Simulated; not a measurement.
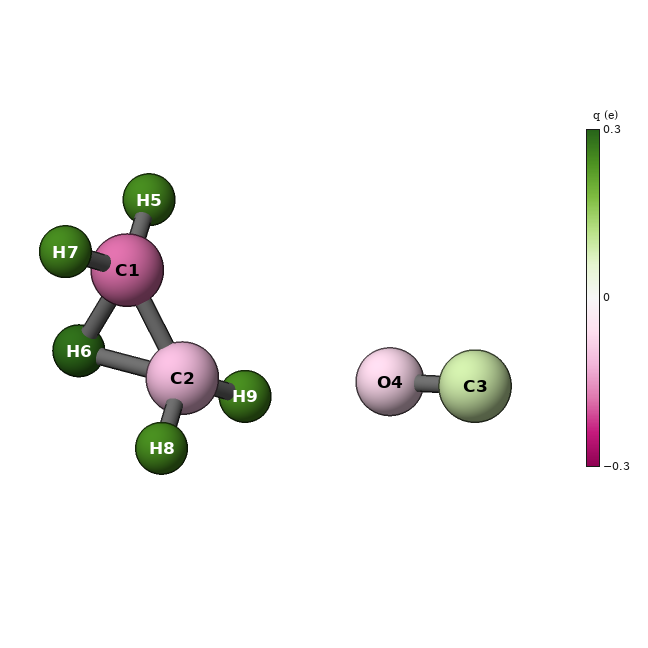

Atoms are coloured by their Mulliken charges. Charge +1, singlet. Computed geometry: PBE0-D4/def2-TZVP optimisation. No frequency run is at hand to confirm it as a minimum. Properties computed with RKS PBE0-D4/def2-TZVP.

Give the Mulliken charges atom by atom.

```json
{"atom": "C1", "value (e)": "−0.18"}
{"atom": "C2", "value (e)": "−0.11"}
{"atom": "C3", "value (e)": "0.09"}
{"atom": "O4", "value (e)": "−0.07"}
{"atom": "H5", "value (e)": "0.25"}
{"atom": "H6", "value (e)": "0.29"}
{"atom": "H7", "value (e)": "0.25"}
{"atom": "H8", "value (e)": "0.25"}
{"atom": "H9", "value (e)": "0.25"}
```

Mulliken values depend strongly on the basis set and can even reverse the polarity of a bond.

The PBE0-D4/def2-TZVP run behind this (9 atoms in its input) took 57 s of wall time on 2 threads of Arm Neoverse V1. The host was shared with other jobs. The program was a development build.
